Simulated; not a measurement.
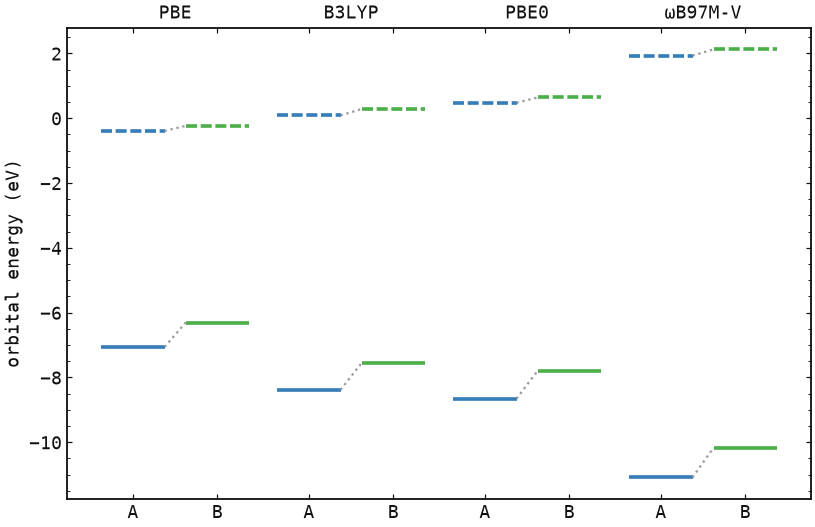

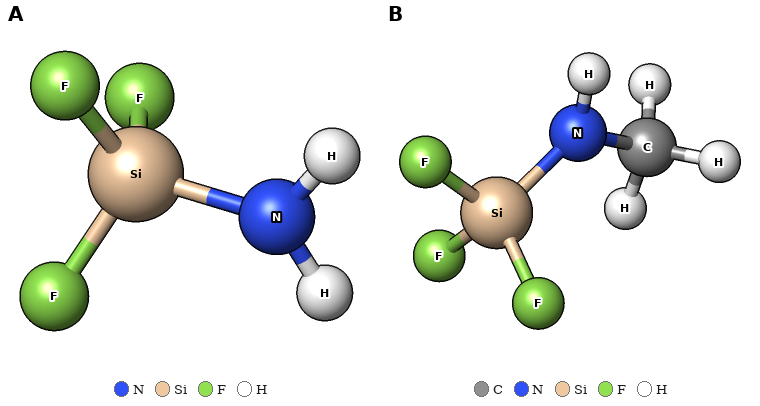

One change: A, SiNH₂F₃ (SMILES N[Si](F)(F)F), becomes B, CH₄F₃NSi (SMILES CN[Si](F)(F)F). H on N is replaced by CH₃. HOMO (solid) and LUMO (dashed) computed in def2-TZVPP at PBE0-D4/def2-TZVP geometries, both minima by their frequencies, gas phase. Empty levels above zero depend strongly on the basis.

What does the change do to HOMO and LUMO?

Answer. PBE: the HOMO rises by 0.75 eV, the LUMO rises by 0.16 eV, and the separation goes from 6.67 to 6.07 eV. B3LYP: the HOMO rises by 0.83 eV, the LUMO rises by 0.20 eV, and the separation goes from 8.47 to 7.84 eV. PBE0: the HOMO rises by 0.86 eV, the LUMO rises by 0.17 eV, and the separation goes from 9.13 to 8.44 eV. ωB97M-V: the HOMO rises by 0.92 eV, the LUMO rises by 0.20 eV, and the separation goes from 13.01 to 12.29 eV.

Do the functionals agree on the effect?

Answer. They agree on the direction for both levels; the HOMO shift lies between 0.75 and 0.92 eV and the LUMO shift between 0.16 and 0.20 eV, while the separations themselves differ by up to 6.3 eV between functionals.
